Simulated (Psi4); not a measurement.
# Run report: C3H6O, single-point calculation

- system: C3H6O, multiplicity 3
- method: DSD-PBEP86/6-31G*, UKS (Psi4 1.11)

The geometry is that of the parent species in another charge or spin state. The geometry comes from this level: PBE0-D4/def2-TZVP.

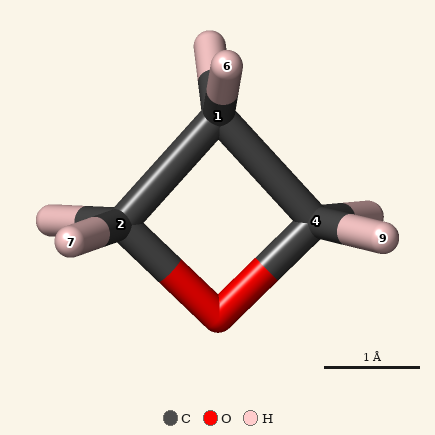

*The input geometry (stick view, seen on its broad side; atoms are numbered from 1 in the order of the input).*

Bond lengths as drawn: C–C 1.53 Å, C–H 1.09 Å and C–O 1.43 Å.

## The input (job.in)
```
memory 2200 mb

molecule system {
  0 3
  C     -1.13219161     0.97840570    -0.14208851
  C     -0.79251334    -1.88422702     0.11578352
  O      1.90537306    -1.64778449     0.20754862
  C      1.75750199     1.05025309     0.00343930
  H     -1.93732833     1.60972540    -1.92774741
  H     -2.12000815     1.89634017     1.41247579
  H     -1.54793136    -2.72371896     1.84966393
  H     -1.40931995    -3.01522811    -1.50297478
  H      2.54778545     1.98956036     1.66921398
  H      2.72865114     1.74667386    -1.68531445
  units bohr
  symmetry c1
  no_reorient
  no_com
}

set reference uks
set puream true
set e_convergence 1e-09
set d_convergence 1e-08
set scf_type pk
set dft_radial_points 99
set dft_spherical_points 590
set num_frozen_docc 4
set maxiter 100

energy("dsd-pbep86/6-31G*")
```

Run as:
```bash
psi4 -n 1 job.in job.out
```

## The program's output
```
Psi4 1.11 release

   => Loading Basis Set <=

    Name: 6-31G*
    Role: ORBITAL
    Keyword: BASIS

         ---------------------------------------------------------
                                   SCF
                              UKS Reference
                        1 Threads,   2098 MiB Core
         ---------------------------------------------------------

  ==> Geometry <==

    Molecular point group: c1
    Full point group: C1

    Geometry (in Bohr), charge = 0, multiplicity = 3:

       Center              X                  Y                   Z               Mass
    ------------   -----------------  -----------------  -----------------  -----------------
         C           -1.132191610000     0.978405700000    -0.142088510000    12.000000000000
         C           -0.792513340000    -1.884227020000     0.115783520000    12.000000000000
         O            1.905373060000    -1.647784490000     0.207548620000    15.994914619570
         C            1.757501990000     1.050253090000     0.003439300000    12.000000000000
         H           -1.937328330000     1.609725400000    -1.927747410000     1.007825032230
         H           -2.120008150000     1.896340170000     1.412475790000     1.007825032230
         H           -1.547931360000    -2.723718960000     1.849663930000     1.007825032230
         H           -1.409319950000    -3.015228110000    -1.502974780000     1.007825032230
         H            2.547785450000     1.989560360000     1.669213980000     1.007825032230
         H            2.728651140000     1.746673860000    -1.685314450000     1.007825032230

  Running in c1 symmetry.

  Rotational constants: A =      0.40782  B =      0.34743  C =      0.21001 [cm^-1]
  Rotational constants: A =  12226.22927  B =  10415.54201  C =   6295.98919 [MHz]
  Nuclear repulsion =  128.774432090126879

  Charge       = 0
  Multiplicity = 3
  Electrons    = 32
  Nalpha       = 17
  Nbeta        = 15

  ==> Algorithm <==

  SCF Algorithm Type is PK.
  DIIS enabled.
  MOM disabled.
  Fractional occupation disabled.
  Guess Type is SAD.
  Energy threshold   = 1.00e-09
  Density threshold  = 1.00e-08
  Integral threshold = 1.00e-12

  ==> Primary Basis <==

  Basis Set: 6-31G*
    Blend: 6-31G*
    Number of shells: 36
    Number of basis functions: 68
    Number of Cartesian functions: 72
    Spherical Harmonics?: true
    Max angular momentum: 2

  ==> DFT Potential <==

   => LibXC <=

    Version 7.1.2

   => Composite Functional: DSD-PBEP86 <=

    DSD-PBEP86 SCS Double Hybrid XC Functional (not dispersion corrected)

    Deriv               =              1
    GGA                 =           TRUE
    Meta                =          FALSE

    Exchange Hybrid     =           TRUE
    MP2 Hybrid          =           TRUE

   => Exchange Functionals <=

    0.2800     XC_GGA_X_PBE

   => Exact (HF) Exchange <=

    0.7200               HF

   => Correlation Functionals <=

    0.4400     XC_GGA_C_P86

   => MP2 Correlation <=

    MP2 SCS Hybrid      =           TRUE
    MP2 OS Alpha        =       0.510000
    MP2 SS Alpha        =       0.360000

   => LibXC Density Thresholds  <==

    XC_GGA_C_P86:  1.00E-15
    XC_GGA_X_PBE:  1.00E-15

   => Molecular Quadrature <=

    Radial Scheme          =       TREUTLER
    Pruning Scheme         =           NONE
    Nuclear Scheme         =       TREUTLER

    Blocking Scheme        =         OCTREE
    BS radius alpha        =              1
    Pruning alpha          =              1
    Radial Points          =             99
    Spherical Points       =            590
    Total Points           =         546010
    Total Blocks           =           3871
    Max Points             =            256
    Max Functions          =             68
    Weights Tolerance      =       1.00E-15

  ==> Integral Setup <==

  Using in-core PK algorithm.
   Calculation information:
      Number of atoms:                  10
      Number of AO shells:              36
      Number of primitives:             84
      Number of atomic orbitals:        72
      Number of basis functions:        68

      Integral cutoff                 1.00e-12
      Number of threads:                 1

  Performing in-core PK
  Using 5506062 doubles for integral storage.
  We computed 220433 shell quartets total.
  Whereas there are 222111 unique shell quartets.

  ==> DiskJK: Disk-Based J/K Matrices <==

    J tasked:                  Yes
    K tasked:                  Yes
    wK tasked:                  No
    Memory [MiB]:              564
    Schwarz Cutoff:          1E-12

  Cached 100.0% of DFT collocation blocks in 0.986 [GiB].

  Minimum eigenvalue in the overlap matrix is 4.7641820597E-03.
  Reciprocal condition number of the overlap matrix is 8.7731169760E-04.
    Using symmetric orthogonalization.

  ==> Pre-Iterations <==

  SCF Guess: Superposition of Atomic Densities via on-the-fly atomic UHF (no occupation information).

   -------------------------
    Irrep   Nso     Nmo
   -------------------------
     A         68      68
   -------------------------
    Total      68      68
   -------------------------

  ==> Iterations <==

                        Total Energy        Delta E     RMS |[F,P]|

   @UKS iter SAD:  -191.89235359215027   -1.91892e+02   0.00000e+00
   @UKS iter   1:  -191.97449324986553   -8.21397e-02   5.64339e-03 ADIIS/DIIS
   @UKS iter   2:  -192.05020552738932   -7.57123e-02   4.23719e-03 ADIIS/DIIS
   @UKS iter   3:  -192.08978062599093   -3.95751e-02   8.61720e-04 ADIIS/DIIS
   @UKS iter   4:  -192.09738204542100   -7.60142e-03   7.39010e-04 ADIIS/DIIS
   @UKS iter   5:  -192.10061340488951   -3.23136e-03   2.78183e-04 ADIIS/DIIS
   @UKS iter   6:  -192.10171240661811   -1.09900e-03   8.52850e-05 DIIS
   @UKS iter   7:  -192.10180678091797   -9.43743e-05   3.14053e-05 DIIS
   @UKS iter   8:  -192.10181472441232   -7.94349e-06   1.52715e-05 DIIS
   @UKS iter   9:  -192.10181646085391   -1.73644e-06   6.58532e-06 DIIS
   @UKS iter  10:  -192.10181705103855   -5.90185e-07   2.36947e-06 DIIS
   @UKS iter  11:  -192.10181718800243   -1.36964e-07   1.13745e-06 DIIS
   @UKS iter  12:  -192.10181722965842   -4.16560e-08   5.80983e-07 DIIS
   @UKS iter  13:  -192.10181724369147   -1.40330e-08   2.26832e-07 DIIS
   @UKS iter  14:  -192.10181724483920   -1.14773e-09   1.24012e-07 DIIS
   @UKS iter  15:  -192.10181724515274   -3.13548e-10   8.75928e-08 DIIS
   @UKS iter  16:  -192.10181724537949   -2.26748e-10   5.30846e-08 DIIS
   @UKS iter  17:  -192.10181724547326   -9.37632e-11   3.22259e-08 DIIS
   @UKS iter  18:  -192.10181724550984   -3.65787e-11   1.70634e-08 DIIS
   @UKS iter  19:  -192.10181724551848   -8.64020e-12   7.70136e-09 DIIS
  Energy and wave function converged.

  ==> Post-Iterations <==

   Electrons on quadrature grid:
      Nalpha   =   17.0000001317 ; deviation = 1.317e-07
      Nbeta    =   14.9999997921 ; deviation = -2.079e-07
      Ntotal   =   31.9999999238 ; deviation = -7.623e-08

   @Spin Contamination Metric:   1.213928053E-02
   @S^2 Expected:                2.000000000E+00
   @S^2 Observed:                2.012139281E+00
   @S   Expected:                1.000000000E+00
   @S   Observed:                1.000000000E+00

    Orbital Energies [Eh]
    ---------------------

    Alpha Occupied:

       1A    -20.202768     2A    -10.887951     3A    -10.887913
       4A    -10.839523     5A     -1.406394     6A     -0.945781
       7A     -0.882168     8A     -0.709609     9A     -0.706341
      10A     -0.668707    11A     -0.618735    12A     -0.536196
      13A     -0.514184    14A     -0.470029    15A     -0.421690
      16A     -0.414582    17A     -0.046328

    Alpha Virtual:

      18A      0.186001    19A      0.205707    20A      0.224728
      21A      0.263449    22A      0.269104    23A      0.284927
      24A      0.313730    25A      0.344655    26A      0.415852
      27A      0.630224    28A      0.639000    29A      0.640478
      30A      0.671540    31A      0.708375    32A      0.818861
      33A      0.826645    34A      0.867864    35A      0.885192
      36A      0.916023    37A      1.010706    38A      1.020165
      39A      1.052234    40A      1.069468    41A      1.077929
      42A      1.127835    43A      1.173581    44A      1.220766
      45A      1.367550    46A      1.380011    47A      1.473986
      48A      1.517424    49A      1.534426    50A      1.908582
      51A      1.921651    52A      1.962642    53A      2.114348
      54A      2.121476    55A      2.204209    56A      2.222498
      57A      2.240466    58A      2.301411    59A      2.356638
      60A      2.426595    61A      2.446321    62A      2.492178
      63A      2.634590    64A      2.807885    65A      2.822560
      66A      2.836352    67A      2.936777    68A      3.170849

    Beta Occupied:

       1A    -20.157511     2A    -10.882776     3A    -10.882771
       4A    -10.838969     5A     -1.282992     6A     -0.912656
       7A     -0.850491     8A     -0.685668     9A     -0.625803
      10A     -0.597596    11A     -0.568728    12A     -0.487283
      13A     -0.448629    14A     -0.437286    15A     -0.406443

    Beta Virtual:

      16A     -0.037921    17A      0.191973    18A      0.221164
      19A      0.221869    20A      0.234604    21A      0.277453
      22A      0.289350    23A      0.290832    24A      0.353673
      25A      0.368089    26A      0.429923    27A      0.654424
      28A      0.659272    29A      0.660410    30A      0.680922
      31A      0.763223    32A      0.834595    33A      0.835251
      34A      0.898037    35A      0.899228    36A      0.972029
      37A      1.017369    38A      1.047278    39A      1.085842
      40A      1.090821    41A      1.097166    42A      1.132251
      43A      1.196028    44A      1.245576    45A      1.390049
      46A      1.436948    47A      1.505356    48A      1.540192
      49A      1.548531    50A      1.947052    51A      1.974766
      52A      1.978308    53A      2.131426    54A      2.135136
      55A      2.224907    56A      2.230813    57A      2.250623
      58A      2.348418    59A      2.366034    60A      2.465133
      61A      2.491772    62A      2.510418    63A      2.650535
      64A      2.817525    65A      2.837135    66A      2.874640
      67A      2.966634    68A      3.192580

    Final Occupation by Irrep:
              A
    DOCC [    15 ]
    SOCC [     2 ]
    NA   [    17 ]
    NB   [    15 ]

  @UKS Final Energy:  -192.10181724551848

   => Energetics <=

    Nuclear Repulsion Energy =            128.7744320901268793
    One-Electron Energy =                -514.9995531090658005
    Two-Electron Energy =                 201.8525224616944342
    DFT Exchange-Correlation Energy =      -7.7292186882739840
    Empirical Dispersion Energy =           0.0000000000000000
    VV10 Nonlocal Energy =                  0.0000000000000000
    Total Energy =                       -192.1018172455184754

  UHF NO Occupations:
  HONO-2 :   15  A 1.9978226
  HONO-1 :   16  A 1.0000000
  HONO-0 :   17  A 1.0000000
  LUNO+0 :   18  A 0.0021774
  LUNO+1 :   19  A 0.0016807
  LUNO+2 :   20  A 0.0014214
  LUNO+3 :   21  A 0.0004518

Computation Completed

Properties will be evaluated at   0.000000,   0.000000,   0.000000 [a0]

Properties computed using the SCF density matrix

 Multipole Moments:

 ------------------------------------------------------------------------------------
     Multipole            Electronic (a.u.)      Nuclear  (a.u.)        Total (a.u.)
 ------------------------------------------------------------------------------------

 L = 1.  Multiply by 2.5417464519 to convert [e a0] to [Debye]
 Dipole X            :        -12.6254425           12.5016155           -0.1238270
 Dipole Y            :         10.9195531          -10.8123326            0.1072205
 Dipole Z            :         -1.3480453            1.3385119           -0.0095334
 Magnitude           :                                                    0.1640739

 ------------------------------------------------------------------------------------

	total time  =         23 seconds =       0.38 minutes

   => Loading Basis Set <=

    Name: (6-31G* AUX)
    Role: RIFIT
    Keyword: DF_BASIS_MP2

	 --------------------------------------------------------
	                          DF-MP2
	      2nd-Order Density-Fitted Moller-Plesset Theory
	              UMP2 Wavefunction,   1 Threads

	 --------------------------------------------------------

	 --------------------------------------------------------
	                 NBF =    68, NAUX =   308
	 --------------------------------------------------------
	   CLASS    FOCC     OCC    AOCC    AVIR     VIR    FVIR
	   ALPHA       4      17      13      51      51       0
	    BETA       4      15      11      53      53       0
	 --------------------------------------------------------

	-----------------------------------------------------------
	 ==================> DF-MP2 Energies <====================
	-----------------------------------------------------------
	 Reference Energy          =    -192.1018172455184754 [Eh]
	 Singles Energy            =      -0.0000000000000000 [Eh]
	 Same-Spin Energy          =      -0.1624719616256270 [Eh]
	 Opposite-Spin Energy      =      -0.4565785755470149 [Eh]
	 Correlation Energy        =      -0.6190505371726420 [Eh]
	 Total Energy              =    -192.7208677826911298 [Eh]
	-----------------------------------------------------------
	 ================> DF-SCS-MP2 Energies <==================
	-----------------------------------------------------------
	 SCS Same-Spin Scale       =       0.3600000000000000 [-]
	 SCS Opposite-Spin Scale   =       0.5100000000000000 [-]
	 SCS Same-Spin Energy      =      -0.0584899061852257 [Eh]
	 SCS Opposite-Spin Energy  =      -0.2328550735289776 [Eh]
	 SCS Correlation Energy    =      -0.6020516111982936 [Eh]
	 SCS Total Energy          =    -192.7038688567167810 [Eh]
	-----------------------------------------------------------

    DSD-PBEP86 Energy Summary
    -------------------------
    DFT Reference Energy                  =  -192.1018172455184754
    Scaled MP2 Correlation                =    -0.2913449797142034
    @Final double-hybrid DFT total energy =  -192.3931622252326861

	total time  =          0 seconds =       0.00 minutes

    Psi4 run time: 0:00:22.60
```

## Key numbers

```csv
quantity,value
outcome,converged
total energy,−192.393162 hartree
SCF energy,−192.101817 hartree
basis functions,68
⟨S²⟩,2.012
hardware,"1 thread of Intel Xeon (Granite Rapids), 64 GiB of memory available, shared host"
wall time,24 s
peak memory,1.3 GiB
```
